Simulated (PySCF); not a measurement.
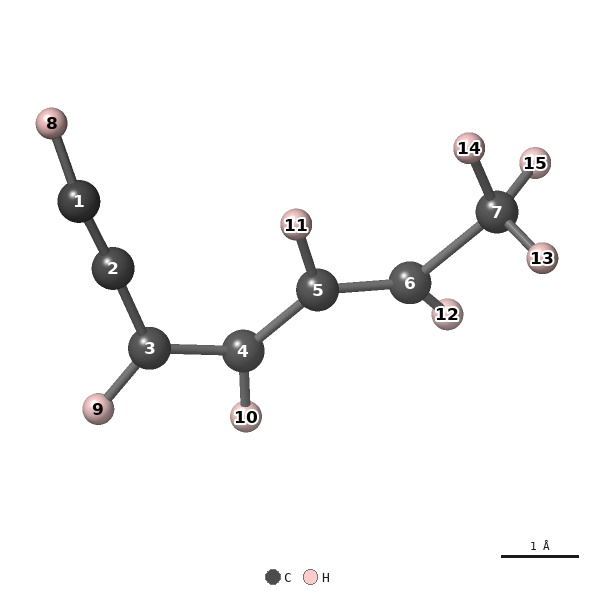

The view is orthographic, and the bar gives the scale. Geometry: a frame of a GFN2-xTB molecular-dynamics simulation, not a minimum.

Reconstruct the coordinates (Å) as seen: x to the right, y up, z towards the viewer, origin at the mean of the atomic positions.

```xyz
15
C7H8
C   -2.90   0.87   1.42
C   -2.45  -0.01   0.78
C   -1.98  -1.06   0.00
C   -0.74  -1.10  -0.69
C    0.23  -0.30  -0.14
C    1.45  -0.20  -0.71
C    2.59   0.73  -0.07
H   -3.26   1.89   1.68
H   -2.65  -1.86  -0.33
H   -0.71  -1.96  -1.32
H   -0.05   0.56   0.55
H    1.94  -0.62  -1.54
H    3.19   0.12   0.59
H    2.23   1.57   0.69
H    3.10   1.37  -0.92
```

Run time: the PBE0/pcSseg-1 NMR shielding run behind this (15 atoms in its input) needed 40 s of wall time on one thread (processor not recorded).
